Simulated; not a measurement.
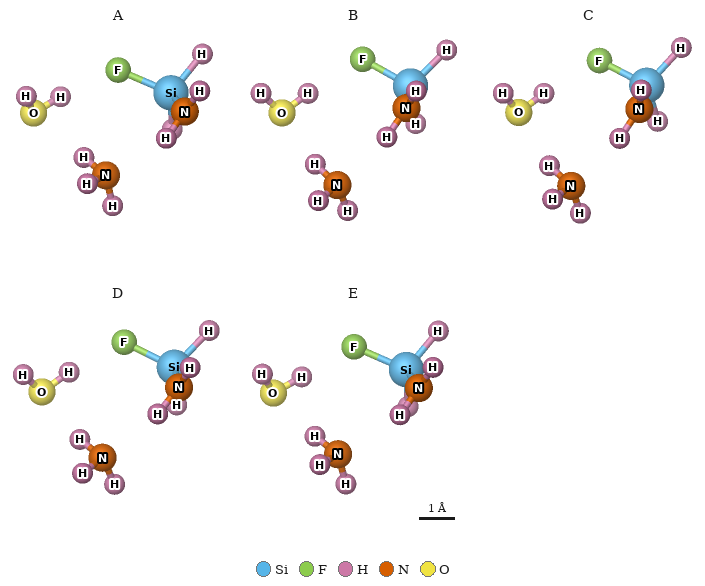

5 geometries from one relaxation of SiN2H9OF, in shuffled order. A ball-and-stick model, seen at a tilt.

The run was meant to prepare an end point of a later path (reaction) calculation, from a guessed geometry; whether the relaxed structure still is that end point isn't judged here.

Theory: UKS BHLYP-D4/def2-SVP. Settings: collinear spin; force threshold 0.03 eV/Å; at most 50 steps.

**Put them in the order of the run, from the start to the converged end.**

A, E, D, B, C. They are steps 0, 2, 5, 8, 16, at +14.6 kJ/mol, +10.7 kJ/mol, +6.10 kJ/mol, +1.86 kJ/mol relative to the last. The largest moves after the best rigid fit, 0.83 Å, are those of F and H atoms. Largest moves by element: H 0.83 Å, F 0.83 Å, O 0.65 Å, N 0.53 Å, Si 0.38 Å. Near-neighbour distances that change, for instance: H–N 1.008 → 1.023 Å, F–Si 1.662 → 1.649 Å, N–Si 1.688 → 1.682 Å, H–Si 1.479 → 1.474 Å. Among the angles between lasting bonds that change: H–Si–N 114.3° → 110.8°, H–Si–N 108.1° → 110.9°, H–Si–H 111.1° → 113.4°. The energy falls by 14.6 kJ/mol in 15 accepted moves (16 points after the start). Largest force component: 0.59 eV/Å at the start, 0.012 eV/Å at the end. The line search rejected the trial step at point 9 of the run, counted from 0.

Timing: the BHLYP-D4/def2-SVP relaxation behind this (14 atoms in its input) took 54 s of wall time on 4 threads of Arm Neoverse V1, with a peak memory of 0.38 GiB. The command was `dft run input.yaml --threads 4 --pin off --max-ram 5120MiB --backend cpu --events-out ev --progress --plain --runs-dir out`. The host was shared, and the program was a development build.
